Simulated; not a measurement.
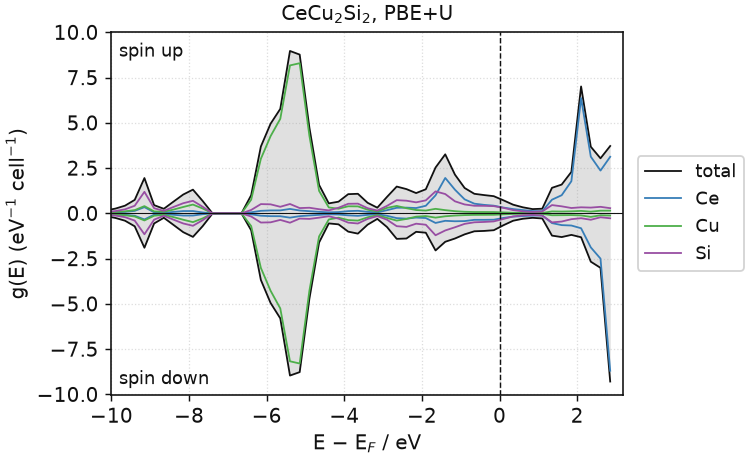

Density of states. Energies are counted from the Fermi level. The partial curves are projected on Löwdin-orthogonalised atomic shells. Spin-down states are drawn negative.

The material is CeCu₂Si₂, space group P1 (No. 1), 5 atoms in the cell, a distorted cell.

Computed with an electronic-structure code: DFT with PBE, PAW plane waves, U = 4.19 eV, J = 0.65 eV on Ce f; U = 6.51 eV, J = 0.91 eV on Cu d, spin-polarised, 5×5×4 k mesh, 420 eV cutoff.

Question: What is the density of states at the Fermi level?

Answer: It is a metal. The density of states at the Fermi level is about 1.6 per eV and cell (mean within 0.25 eV), or 0.33 per atom.

Question: What do the unequal spin channels mean for the moment?

Answer: The two spin channels differ: the cell has a net moment of 1.0 μB, with spin up in the majority.

Question: What carries the states at the Fermi level?

Answer: By projected weight, the states within 0.3 eV of the Fermi level are Si (50 %) and Ce (45 %).

Question: How spin-polarised are the states at the Fermi level?

Answer: At the Fermi level spin up gives about 0.83 and spin down about 0.79 states per eV, a polarisation (up − down)/(up + down) of about 0.0.

The run may have settled in a state above the lowest, so this need not be the ground state. The cell is at 7 GPa in this functional.

The run behind this (5 atoms in its input) took 2.2 min of wall time on one thread (processor not recorded). The program was a development build.
